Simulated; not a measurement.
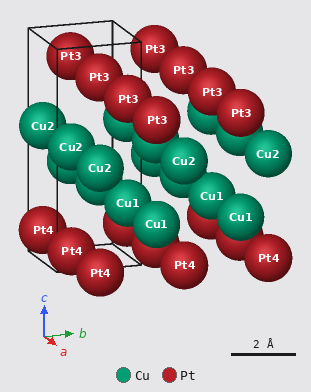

Crystalline CuPt (a generated structure, set up in P4/nmm), before the relaxation. Style: spheres-only. Shown: the cell of the calculation, repeated 3 × 2 × 1 with one cell outlined, slightly off an axis.

Theory: DFT PBE, scalar-relativistic, plane waves, PAW.

The input:
```yaml
crystal:
  lattice:
    - [2.8000623597, 0.0, 0.0]
    - [0.0, 2.8000623597, 0.0]
    - [0.0, 0.0, 7.2676529886]
  atoms:
    - { symbol: Cu, position: [0.0, 0.5, 0.389711] }
    - { symbol: Cu, position: [0.5, 0.0, 0.610289] }
    - { symbol: Pt, position: [0.0, 0.5, 0.857563] }
    - { symbol: Pt, position: [0.5, 0.0, 0.142437] }
basis:
  ecutwfc: 420
kpoints:
  mp_grid: { grid: [16, 16, 8] }
hamiltonian:
  xc: pbe
scf:
  occupations: { method: gaussian, width: 0.1 }
output:
  forces: true
  stress: true
  eigenvalues: true
relax:
  adjacent_minimum: "off"
  f_tol: 0.01
  max_steps: 30
  cell: { stress_tol: 0.1, fix: [volume] }
```

Command:
```bash
dft run input.yaml --threads 1 --pin off --max-ram 3072MiB --backend cpu --events-out ev --progress --plain --runs-dir out
```

### Predict the outcome.

The largest moves relative to the cell, 0.013 Å, are those of Cu1 and Cu2. Cu2 goes along +c. Largest moves by element: Cu 0.013 Å, Pt 0.008 Å. The drawn cell changes at constant volume: a = b 2.800 → 2.791 Å (−0.3 %), c 7.268 → 7.317 Å (+0.7 %). Some distances before and after: Cu1–Cu2 2.548 → 2.566 Å, Cu1–Cu1 2.800 → 2.791 Å, Pt3–Pt3 2.800 → 2.791 Å, Pt3–Pt4 2.865 → 2.858 Å. The space group stays P4/nmm (No. 129). Over 3 accepted moves (4 points after the start) the energy falls by 0.5 meV per atom. The largest force component goes from 0.085 to 0.0022 eV/Å. The pressure goes from −5.40 to −5.07 GPa. At 1 point the geometry stayed and the basis and grid were re-selected for the new cell (energy shift of less than 0.05 meV per atom at most each time). The run took 2.5 min on 1 thread of Arm Neoverse V1, on a shared host, peak memory 0.65 GiB.

The structure at the end:

```xyz
4
Lattice="2.7905 0.0000 0.0000 0.0000 2.7905 0.0000 0.0000 0.0000 7.3175" Properties=species:S:1:pos:R:3 pbc="T T T"
Cu    2.7905    1.3953    2.8387
Cu    1.3953    2.7905    4.4787
Pt    2.7905    1.3953    6.2834
Pt    1.3953    2.7905    1.0340
```
